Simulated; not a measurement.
**A defect in a wire: (3,3) C nanotube, Au placed on top of one C**

Aim: how much does this defect scatter, and at which energies?

Main program and level: unnamed code; DFT PBE, plane waves, PAW; relaxation of a wire's period, in the first sound run; inputs show where later runs differ.

**1. Set-up**

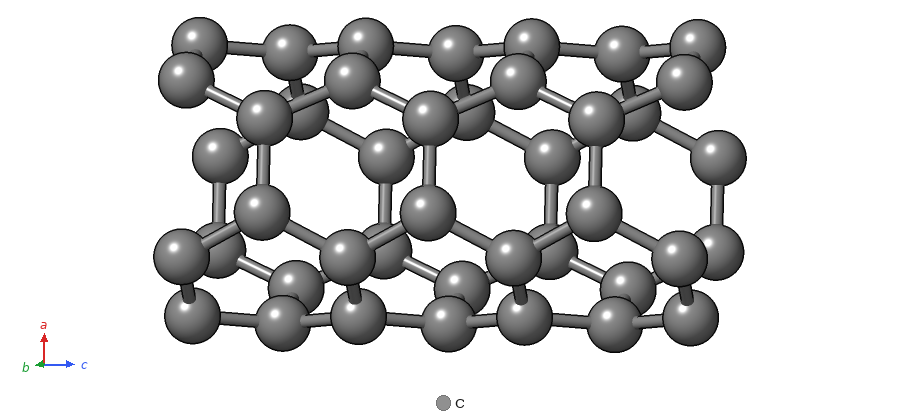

The cell as given, from the side, with the c axis across the page (carbon grey). 1×1×3 cells are drawn. Some periodic images of atoms are drawn too.

The cell holds 12 atoms: 12 C. Cell: a = 10.868 Å, b = 10.806 Å, c = 2.460 Å, α = 90.0°, β = 90.0°, γ = 90.0°. Vacuum lies along a and b. The structure's axis is c.

**2. Relaxation of atoms and period**

Band widths follow the bond lengths, so the wire is relaxed first. The atoms and the third cell vector are free; the box across stays fixed as vacuum. A Fermi-Dirac smearing is set since the result may be a metal. The pressure printed is a third of the stress's trace over the whole box, vacuum included; only the stress along the axis is relaxed.

File input.yaml:

```yaml
crystal:
  lattice:
    - [10.868, 0.0, 0.0]
    - [0.0, 10.806, 0.0]
    - [0.0, 0.0, 2.4595121467]
  atoms:
    - { symbol: C, position: [0.643369038, 0.621000301, 0.0] }
    - { symbol: C, position: [0.687154982, 0.500009175, 0.0] }
    - { symbol: C, position: [0.31284505, 0.500009175, 0.5] }
    - { symbol: C, position: [0.356630994, 0.379018048, 0.5] }
    - { symbol: C, position: [0.467500897, 0.685378334, 0.5] }
    - { symbol: C, position: [0.593577499, 0.663020078, 0.5] }
    - { symbol: C, position: [0.593577499, 0.336998271, 0.5] }
    - { symbol: C, position: [0.675868157, 0.435631141, 0.5] }
    - { symbol: C, position: [0.324131875, 0.564387208, 0.0] }
    - { symbol: C, position: [0.406422533, 0.663020078, 0.0] }
    - { symbol: C, position: [0.406422533, 0.336998271, 0.0] }
    - { symbol: C, position: [0.532499135, 0.314640015, 0.0] }
kpoints:
  mp_grid: { grid: [1, 1, 33] }
scf:
  occupations: { method: fermi_dirac, width: 0.05 }
hamiltonian:
  xc: pbe
relax:
  cell: { fix: [a, b, alpha, beta, gamma] }
  max_steps: 60
```

Started as:

```
> dft run input.yaml --threads 4 --pin off --max-ram 16384MiB --backend cpu --events-out ev --progress --plain --runs-dir out
```

Numbers of over 12 decimals in the logs are rounded to 6 here.

Log:

```text
Engine: dft, aarch64-unknown-linux-gnu
Pseudopotentials: kind: paw
Pseudopotential: C, paw, valence charge 4, recommended cutoff 420 eV (normal), C.paw
Functional definition: PBE
  parameter kappa = 0.804
  parameter beta = 0.066725
  exchange = pbe_x(kappa = kappa, mu = beta*pi^2/3)
  correlation = pbe_c(beta = beta)
Crystal: 12 atoms, lattice volume = 288.844 Å³
Basis set: ecut = 420 eV, 5637 PW (Γ), exchange–correlation on 150×150×36 points (8 copies of the dense FFT grid, shifted against one another)
Bands: 36, of which v1, the nominal top of the filled ones, is band 24 counted from 1 (23 counted from 0)
Symmetry: 4 space group operations
Space group: P21/m (ITA 11), of the structure as read, at distance tolerance 6.6e-5 Å
k-points: 17 of 33
Non-local potential: C, projectors of the file, l = 0: 2, l = 1: 2, l = 2: 1
PAW form: soft (Blöchl's): semilocal exchange-correlation on the pseudo side does not see the compensation charge
PAW one-centre angular grid: C, 110 points (default); XC on 64 Gauss nodes
Initial density: superposition of atomic densities (neutral atoms: chi_scale 0, normalization atom), corrected by the library's trained network
Initial wavefunctions: pseudopotential atomic-orbital guess
Functional: x = pbe(κ = 0.804, μ = 0.219515), c = pbe(β = 0.066725)
SCF iter   1: F=—  HF=-3005.117224 eV  |F-HF|=—  |Δ(HF+E_count)|=         —  Δρ=6.24e-3  dr2=6.55e-2  ethr=1.77e-3  ⟨swp⟩=12.7  Hψ=4230  notcnv=0  defer=43
preconditioner: auto → LDOS  [insulator: Δε(μ)=0.149 eV  Ē_g=14.057 eV  σ=0.050 eV  W_gap=0.63  n_scr=36 (ndim 8)  ℏωp=15.1 eV  f_vac=0.617  D(μ)=0.79/eV (n_scr^D=4)  ε∞_Penn≈2.2  β→1.0]
SCF iter   2: F=—  HF=-3005.124068 eV  |F-HF|=—  |Δ(HF+E_count)|=   6.84e-3  Δρ=1.54e-3  dr2=8.16e-3  ethr=1.36e-4  ⟨swp⟩=3.6  Hψ=1383  notcnv=0  defer=69
SCF iter   3: F=—  HF=-3005.121275 eV  |F-HF|=—  |Δ(HF+E_count)|=   2.79e-3  Δρ=3.77e-4  dr2=1.15e-3  ethr=1.70e-5  ⟨swp⟩=2.0  Hψ=1036  notcnv=0  defer=69
SCF iter   4: F=—  HF=-3005.121020 eV  |F-HF|=—  |Δ(HF+E_count)|=   2.56e-4  Δρ=1.25e-4  dr2=1.21e-4  ethr=2.39e-6  ⟨swp⟩=2.0  Hψ=918  notcnv=0  defer=69
SCF iter   5: F=—  HF=-3005.120989 eV  |F-HF|=—  |Δ(HF+E_count)|=   3.07e-5  Δρ=2.85e-5  dr2=4.76e-6  ethr=2.53e-7  ⟨swp⟩=2.1  Hψ=887  notcnv=0  defer=69
SCF iter   6: F=—  HF=-3005.120788 eV  |F-HF|=—  |Δ(HF+E_count)|=   2.01e-4  Δρ=8.37e-6  dr2=5.82e-7  ethr=9.91e-9  ⟨swp⟩=2.1  Hψ=984  notcnv=0  defer=69
SCF iter   7: F=-3005.120788 eV  HF=-3005.120788 eV  |F-HF|=1.06e-8  |Δ(HF+E_count)|=   9.10e-8  Δρ=1.69e-6  dr2=1.69e-8  ethr=2.08e-10  ⟨swp⟩=5.0  Hψ=2186  notcnv=0
SCF 1 converged in 7 iterations: F = -3005.120788 eV  dr2 = 1.69e-8
  greatest PAW one-centre occupation: 0.679 electrons in one spin orbital (limit 2), on the C atom at site 3 (counted from 0), in its partial waves of l = 0
relax step   1: F+E_penalty+E_count = -3005.12078838 eV  Δ(F+E_penalty+E_count) = +0.000e0 eV  max|allowed force component| = 1.030e0 eV/Å  Δτ_max = 0.0000 Å  P = +5.740 GPa  Ω = 288.844 Å³  fix = [a, b, alpha, beta, gamma]  reactions: a +6.817, b +6.801 GPa; gamma -0.012 GPa/rad  (7 SCF iters, dr2 threshold 1.00e-7 eV, accepted)
Crystal: 12 atoms, lattice volume = 288.884 Å³
Initial density: handed on by an earlier stage of this run
Initial wavefunctions: those handed on with the density
iter 1 solved again at ethr=7.46e-4 eV; its pass at ethr=3.10e-3 eV (dr2=3.58e-1 eV) is discarded
SCF iter   1: F=—  HF=-3005.594214 eV  |F-HF|=—  |Δ(HF+E_count)|=         —  Δρ=1.14e-2  dr2=3.44e-1  ethr=7.46e-4  ⟨swp⟩=2.5  Hψ=2835  notcnv=0
preconditioner: auto → LDOS  [insulator: Δε(μ)=0.160 eV  Ē_g=13.712 eV  σ=0.050 eV  W_gap=0.66  n_scr=36 (ndim 8)  ℏωp=15.1 eV  f_vac=0.599  D(μ)=0.72/eV (n_scr^D=4)  ε∞_Penn≈2.2  β→1.0]
SCF iter   2: F=—  HF=-3005.638403 eV  |F-HF|=—  |Δ(HF+E_count)|=   4.42e-2  Δρ=7.25e-3  dr2=4.67e-1  ethr=7.16e-4  ⟨swp⟩=4.9  Hψ=2032  notcnv=0  defer=19
SCF iter   3: F=—  HF=-3005.496553 eV  |F-HF|=—  |Δ(HF+E_count)|=   1.42e-1  Δρ=9.32e-4  dr2=1.46e-3  ethr=7.16e-4  ⟨swp⟩=3.3  Hψ=1145  notcnv=0  defer=27
SCF iter   4: F=—  HF=-3005.495988 eV  |F-HF|=—  |Δ(HF+E_count)|=   5.65e-4  Δρ=1.09e-4  dr2=2.87e-5  ethr=3.04e-6  ⟨swp⟩=2.3  Hψ=1208  notcnv=0  defer=42
SCF iter   5: F=—  HF=-3005.495899 eV  |F-HF|=—  |Δ(HF+E_count)|=   8.91e-5  Δρ=1.75e-5  dr2=9.06e-7  ethr=2.50e-9  ⟨swp⟩=3.9  Hψ=2651  notcnv=0
SCF iter   6: F=-3005.495899 eV  HF=-3005.495899 eV  |F-HF|=3.53e-7  |Δ(HF+E_count)|=   1.10e-7  Δρ=1.10e-5  dr2=4.44e-7  ethr=1.89e-9  ⟨swp⟩=2.9  Hψ=2177  notcnv=0
SCF 2 converged in 6 iterations: F = -3005.495899 eV  dr2 = 4.44e-7
  greatest PAW one-centre occupation: 0.670 electrons in one spin orbital (limit 2), on the C atom at site 10 (counted from 0), in its partial waves of l = 0
relax step   2: F+E_penalty+E_count = -3005.49589860 eV  Δ(F+E_penalty+E_count) = -3.751e-1 eV  max|allowed force component| = 4.769e-1 eV/Å  Δτ_max = 0.0505 Å  P = +1.840 GPa  Ω = 288.884 Å³  energy of the carried Pulay correction = -5.018e-5 eV  fix = [a, b, alpha, beta, gamma]  reactions: a +2.075, b +2.053 GPa; gamma -0.011 GPa/rad  (6 SCF iters, dr2 threshold 1.20e-6 eV, accepted)
Crystal: 12 atoms, lattice volume = 289.574 Å³
Basis set: ecut = 420 eV, 5661 PW (Γ), exchange–correlation on 150×150×36 points (8 copies of the dense FFT grid, shifted against one another)
iter 1 solved again at ethr=1.21e-4 eV; its pass at ethr=3.10e-3 eV (dr2=5.79e-2 eV) is discarded
SCF iter   1: F=—  HF=-3005.556725 eV  |F-HF|=—  |Δ(HF+E_count)|=         —  Δρ=4.53e-3  dr2=5.66e-2  ethr=1.21e-4  ⟨swp⟩=2.6  Hψ=2535  notcnv=0
preconditioner: auto → Resta (q_TF=auto, 2.022 Å⁻¹)  ε∞=2.2  [insulator: Δε(μ)=0.289 eV  Ē_g=13.672 eV  σ=0.050 eV  W_gap=0.89  n_scr=36 (ndim 8)  ℏωp=15.1 eV  f_vac=0.596  D(μ)=0.37/eV (n_scr^D=0)  ε∞_Penn≈2.2  vacuum switching on, ρ_ref=1.4e-2 e/Å³]
SCF iter   2: F=—  HF=-3005.540773 eV  |F-HF|=—  |Δ(HF+E_count)|=   1.60e-2  Δρ=1.64e-3  dr2=3.74e-3  ethr=1.18e-4  ⟨swp⟩=2.1  Hψ=1053  notcnv=0
SCF iter   3: F=—  HF=-3005.540028 eV  |F-HF|=—  |Δ(HF+E_count)|=   7.45e-4  Δρ=5.27e-4  dr2=4.63e-4  ethr=7.80e-6  ⟨swp⟩=2.5  Hψ=1035  notcnv=0
SCF iter   4: F=—  HF=-3005.539907 eV  |F-HF|=—  |Δ(HF+E_count)|=   1.21e-4  Δρ=8.28e-5  dr2=4.43e-5  ethr=9.64e-7  ⟨swp⟩=2.4  Hψ=896  notcnv=0
SCF iter   5: F=—  HF=-3005.539901 eV  |F-HF|=—  |Δ(HF+E_count)|=   5.34e-6  Δρ=3.44e-5  dr2=4.41e-6  ethr=9.22e-8  ⟨swp⟩=2.2  Hψ=930  notcnv=0
SCF iter   6: F=-3005.539904 eV  HF=-3005.539903 eV  |F-HF|=1.26e-7  |Δ(HF+E_count)|=   2.05e-6  Δρ=9.96e-6  dr2=2.31e-7  ethr=2.50e-9  ⟨swp⟩=4.6  Hψ=1983  notcnv=0
SCF 3 converged in 6 iterations: F = -3005.539904 eV  dr2 = 2.31e-7
  greatest PAW one-centre occupation: 0.667 electrons in one spin orbital (limit 2), on the C atom at site 2 (counted from 0), in its partial waves of l = 0
relax step   3: F+E_penalty+E_count = -3005.53990361 eV  Δ(F+E_penalty+E_count) = -4.401e-2 eV  max|allowed force component| = 1.823e-1 eV/Å  Δτ_max = 0.0194 Å  P = +0.138 GPa  Ω = 289.574 Å³  energy of the carried Pulay correction = -9.094e-4 eV  fix = [a, b, alpha, beta, gamma]  reactions: a +0.195, b +0.171 GPa; gamma -0.008 GPa/rad  (6 SCF iters, dr2 threshold 1.20e-6 eV, accepted)
[...]
relax step   4: F+E_penalty+E_count = -3005.54198312 eV  Δ(F+E_penalty+E_count) = -2.080e-3 eV  max|allowed force component| = 8.870e-3 eV/Å  Δτ_max = 0.0027 Å  P = -0.038 GPa  Ω = 289.737 Å³  energy of the carried Pulay correction = -1.113e-3 eV  fix = [a, b, alpha, beta, gamma]  reactions: a -0.004, b -0.029 GPa; gamma -0.009 GPa/rad  (4 SCF iters, dr2 threshold 1.20e-6 eV, accepted)
[...]
relax step   5: F+E_penalty+E_count = -3005.54209383 eV  Δ(F+E_penalty+E_count) = -1.107e-4 eV  max|allowed force component| = 1.111e-3 eV/Å  Δτ_max = 0.0004 Å  P = -0.009 GPa  Ω = 289.663 Å³  energy of the carried Pulay correction = -1.020e-3 eV  fix = [a, b, alpha, beta, gamma]  reactions: a -0.012, b -0.034 GPa; gamma -0.010 GPa/rad  (5 SCF iters, dr2 threshold 1.61e-8 eV, accepted)
Initial wavefunctions: pseudopotential atomic-orbital guess (no wavefunctions were taken with the density)
iter 1 solved again at ethr=7.29e-7 eV; its pass at ethr=3.10e-3 eV (dr2=3.50e-4 eV) is discarded
SCF iter   1: F=—  HF=-3005.543205 eV  |F-HF|=—  |Δ(HF+E_count)|=         —  Δρ=1.43e-5  dr2=8.47e-8  ethr=7.29e-7  ⟨swp⟩=6.2  Hψ=5738  notcnv=0  defer=2
eigensolver tolerance schedule: the retry pair's looser diagonalisation over-reported the residual by 4133.27 of it (diagonalisation noise at 35.49 of the residual, at the tolerance the schedule requests for it); recorded, not acted on — ethr = c·dr2/N_el stays at c = 1.0e-1
preconditioner: auto → Resta (q_TF=auto, 2.022 Å⁻¹)  ε∞=2.2  [insulator: Δε(μ)=0.295 eV  Ē_g=13.726 eV  σ=0.050 eV  W_gap=0.90  n_scr=36 (ndim 8)  ℏωp=15.1 eV  f_vac=0.596  D(μ)=0.34/eV (n_scr^D=0)  ε∞_Penn≈2.2  vacuum switching on, ρ_ref=1.4e-2 e/Å³]
SCF iter   2: F=—  HF=-3005.543135 eV  |F-HF|=—  |Δ(HF+E_count)|=   7.04e-5  Δρ=7.21e-6  dr2=2.06e-8  ethr=1.76e-10  ⟨swp⟩=3.5  Hψ=1444  notcnv=0  defer=1
SCF iter   3: F=—  HF=-3005.543138 eV  |F-HF|=—  |Δ(HF+E_count)|=   3.46e-6  Δρ=2.60e-6  dr2=8.45e-9  ethr=4.30e-11  ⟨swp⟩=3.5  Hψ=1189  notcnv=0  defer=1
SCF iter   4: F=—  HF=-3005.543138 eV  |F-HF|=—  |Δ(HF+E_count)|=   3.94e-7  Δρ=4.26e-7  dr2=5.56e-10  ethr=1.76e-11  ⟨swp⟩=2.4  Hψ=956  notcnv=0  defer=1
SCF iter   5: F=-3005.543138 eV  HF=-3005.543138 eV  |F-HF|=7.55e-11  |Δ(HF+E_count)|=   2.09e-9  Δρ=1.34e-7  dr2=2.95e-11  ethr=1.00e-12  ⟨swp⟩=5.0  Hψ=2178  notcnv=0
SCF 6 converged in 5 iterations: F = -3005.543138 eV  dr2 = 2.95e-11
relax step   6: F+E_penalty+E_count = -3005.54313849 eV  Δ(F+E_penalty+E_count) = -1.045e-3 eV  max|allowed force component| = 1.078e-3 eV/Å  Δτ_max = 0.0000 Å  P = -0.000 GPa  Ω = 289.663 Å³  fix = [a, b, alpha, beta, gamma]  reactions: a +0.002, b -0.023 GPa; gamma -0.008 GPa/rad  stress off target by 2.08e-2 GPa on what of the cell is left free  SCF on the basis re-selected at this cell (its energy is not comparable with the rows above)  (5 SCF iters)
basis re-selected at this cell: Δ(F+E_penalty+E_count) = -1.045e-3 eV, ΔP = +0.008 GPa vs the last step (what re-selecting the basis moved, of the pressure what is left beyond the Pulay correction that the steps carried, after the strain that the cell walked since its last selection, with what the two solves' SCF thresholds leave and, on support functions, any second-order correction that the steps lacked; it is no m [...]
SCF converged after 5 iterations
Free energy (F): -3005.543138 eV
Harris-Foulkes:  -3005.543138 eV  (|F-HF|=7.55e-11)
Internal energy: -3005.539400 eV  (E = F + TS)
E sigma→0 (E₀):  -3005.541269 eV
Entropy (-TS):   -0.003739 eV (-0.312 meV/atom)
Fermi energy:    -0.001003 eV
--- Per-component energies (eV) ---
  E_band       = -450.309515
  E_kinetic    = 1085.987897
  E_local      = -9903.666106  (includes V_loc(G=0)·N_el)
  E_nonlocal   = 326.383751
  E_hartree    = 4415.622362
  E_xc         = -573.292101
  E_vxc        = -709.631116  (∫ρ·V_xc dr)
  E_paw        = -1191.314148  (= ΣΔE_a)
  E_vpaw       = -80.628690  (= ΣTr[D̂ρ^β])
  E_aug_tail   = 0.000090  (compensation charges beyond the density's cutoff)
  E_ewald      = 2834.738856
  E_smearing   = -0.003739  (= −TS)
  E_closure    = 0.000000  (closes the sum)
  Σ components = -3005.543138   (vs F -3005.543138, Δ=0.00e0)
--- Forces (eV/Å), atoms counted from 1 ---
  atom   1  C     -0.00005142    -0.00046840    -0.00000000
  atom   2  C     -0.00048539     0.00080155     0.00000000
  atom   3  C      0.00048539    -0.00080155    -0.00000000
  atom   4  C      0.00005142     0.00046840     0.00000000
  atom   5  C      0.00070403    -0.00073327    -0.00000000
  atom   6  C     -0.00054170     0.00026276     0.00000000
  atom   7  C      0.00053407     0.00006108     0.00000000
  atom   8  C     -0.00107772    -0.00043152    -0.00000000
  atom   9  C      0.00107772     0.00043152     0.00000000
  atom  10  C     -0.00053407    -0.00006108    -0.00000000
  atom  11  C      0.00054170    -0.00026276    -0.00000000
  atom  12  C     -0.00070403     0.00073327     0.00000000
  max |Σ_I F_I| component: 1.08e-19 eV/Å
--- Stress (GPa, compression-positive) ---
        0.001870       0.007873       0.000000
        0.007872      -0.022783      -0.000000
        0.000000      -0.000000       0.020776
  P = ⅓ Tr σ = -0.0000 GPa (-0.000 kbar)
--- Relaxed structure (5 steps of the walk, 5 accepted, 1 SCFs on fresh bases) ---
  F+E_penalty+E_count = -3005.54313849 eV   max|allowed force component| = 1.078e-3 eV/Å   (the final SCF, on the basis selected at the relaxed cell)
  cell:  # Å, volume = 289.6627 Å³
    - [10.868, 0, 0.0]
    - [0, 10.806, 0.0]
    - [0.0, 0.0, 2.466482]
  atoms:
    - { symbol: C, position: [0.648270, 0.625321, 0.0] }
    - { symbol: C, position: [0.693514, 0.500081, 0.0] }
    - { symbol: C, position: [0.306486, 0.499919, 0.5] }
    - { symbol: C, position: [0.351730, 0.374679, 0.5] }
    - { symbol: C, position: [0.466301, 0.691757, 0.5] }
    - { symbol: C, position: [0.596809, 0.668744, 0.5] }
    - { symbol: C, position: [0.596794, 0.331411, 0.5] }
    - { symbol: C, position: [0.681871, 0.433552, 0.5] }
    - { symbol: C, position: [0.318129, 0.566448, 0.0] }
    - { symbol: C, position: [0.403206, 0.668589, 0.0] }
    - { symbol: C, position: [0.403191, 0.331256, 0.0] }
    - { symbol: C, position: [0.533699, 0.308243, 0.0] }
```

The job ended after 18 s (4 threads of Arm Neoverse V1, shared host; peak memory 0.66 GiB; 70 s of CPU time).

The steps of the relaxation:

```csv
step,energy less that of the first step (eV),largest force component (eV/Å),pressure (GPa),volume (Å³)
1,0.0000,1.0299,5.74,288.84
2,-0.3751,0.4769,1.84,288.88
3,-0.4191,0.1823,0.14,289.57
4,-0.4212,0.0089,-0.04,289.74
5,-0.4213,0.0011,-0.01,289.66
6*,-0.4223,0.0011,0.00,289.66
```

Relaxation steps marked * repeat the geometry before them on a plane-wave basis chosen anew for their cell, so energy and pressure can jump there.

The run keeps the 4 symmetry operations that it works with, so distortions that break them were not tested.

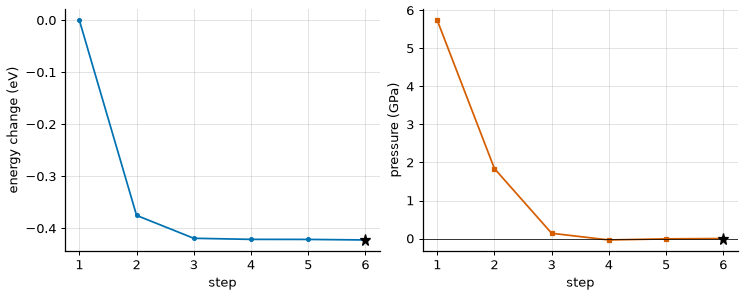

Energy and pressure along the relaxation. Stars mark steps on a basis chosen anew.

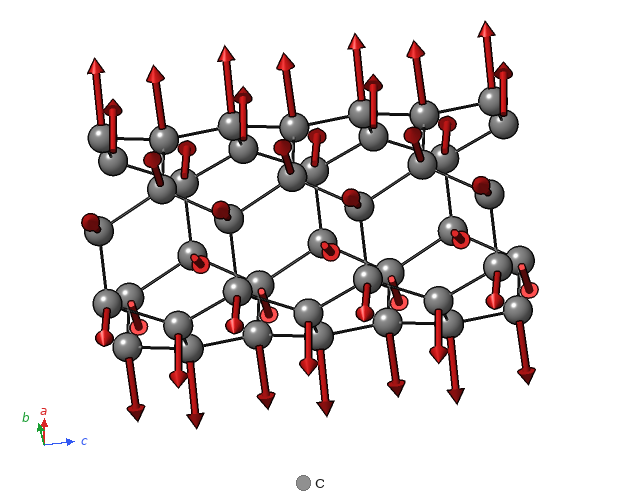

Displacements in the relaxation, exaggerated, measured against the changing cell; the longest in the cell stands for 0.07 Å. 1×1×3 cells are drawn. Some periodic images of atoms are drawn too.

```
cell as run  before  after  change
      c (Å)   2.460  2.466  +0.3 %
```

The atoms that moved most (Å, along periodic axes as changes of fractional coordinates times the final cell, across vacuum about the mean position):

| atom | dx | dy | dz | length |
| --- | --- | --- | --- | --- |
| C6 | 0.035 | 0.062 | 0.000 | 0.071 |
| C11 | -0.035 | -0.062 | 0.000 | 0.071 |
| C1 | 0.053 | 0.047 | 0.000 | 0.071 |
| C4 | -0.053 | -0.047 | 0.000 | 0.071 |
| C5 | -0.013 | 0.069 | 0.000 | 0.070 |
| C12 | 0.013 | -0.069 | 0.000 | 0.070 |
| C10 | -0.035 | 0.060 | 0.000 | 0.070 |
| C7 | 0.035 | -0.060 | 0.000 | 0.070 |

Numbers from this step:

```
energy at zero smearing    : -3005.5413 eV
cell length along the wire : 2.466 Å
```

The cell's length comes to 2.466 Å with spin left out.

(Part 1 of 5 ends here.)

[Logs are printed without paths, hosts, clocks, repeated set-up lines and the standing remarks that a program may print on its own settings, such as how far it seeks lower states.]

[Hosts, paths, dates, database ids (printed as entryN), source tags and the programs' standing remarks are cut or masked in the printed files.]
